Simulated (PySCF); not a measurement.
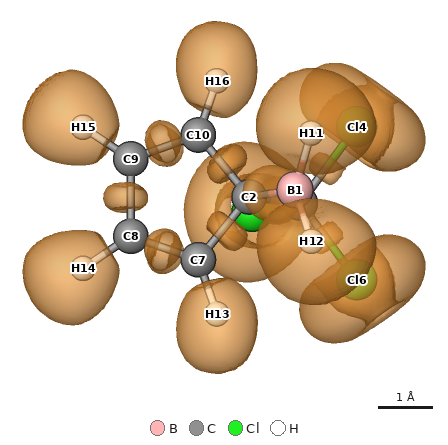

Figure. C$_{6}$H$_{6}$BCl$_{3}$ (SMILES BC1(C(Cl)(Cl)Cl)C=CC=C1). Isosurface of the electron localisation function at 0.8 (orange), seen across its widest extent. Core shells and regions of very low density are left out.

Geometry: GFN2-xTB.

Computed with PBE0/pcSseg-1, SCF density, gas phase, non-relativistic in PySCF 2.14.0.

| atom | x (Å) | y (Å) | z (Å) |
| --- | --- | --- | --- |
| B | -0.3866 | 0.7065 | -1.7320 |
| C | -0.2494 | 0.1051 | -0.2501 |
| C | -1.6415 | -0.1092 | 0.3267 |
| Cl | -2.5504 | 1.4188 | 0.4086 |
| Cl | -1.5521 | -0.7771 | 1.9767 |
| Cl | -2.5872 | -1.2434 | -0.6667 |
| C | 0.5423 | -1.1776 | -0.2264 |
| C | 1.6541 | -1.0053 | 0.4958 |
| C | 1.6727 | 0.3383 | 1.0397 |
| C | 0.5723 | 0.9908 | 0.6514 |
| H | -0.4151 | 1.8614 | -1.8813 |
| H | -0.4485 | -0.0191 | -2.6412 |
| H | 0.2222 | -2.0592 | -0.7476 |
| H | 2.4236 | -1.7340 | 0.6746 |
| H | 2.4578 | 0.7190 | 1.6674 |
| H | 0.2783 | 1.9940 | 0.8930 |

> Describe the localisation domains.

At this value the surface marks out one region between bonded B–C atoms (shared pairs), six regions between bonded C–C atoms (shared pairs), three regions between bonded C–Cl atoms (shared pairs), six regions around hydrogen nuclei and three rings or bowls of non-bonding electrons around Cl. Along the contacts the grid gives the following. C–C (1.34 Å): the ELF peaks at about 0.95 between the atoms: a multiple bond. C–B (1.61 Å): the ELF peaks at about 1 between the atoms; a shared electron pair.

Time and hardware: the PBE0/pcSseg-1 NMR shielding run behind this (16 atoms in its input) took 2.1 min of wall time on one thread of AMD EPYC, with a peak memory of 1 GiB. The host was shared with other jobs, which can slow a run.
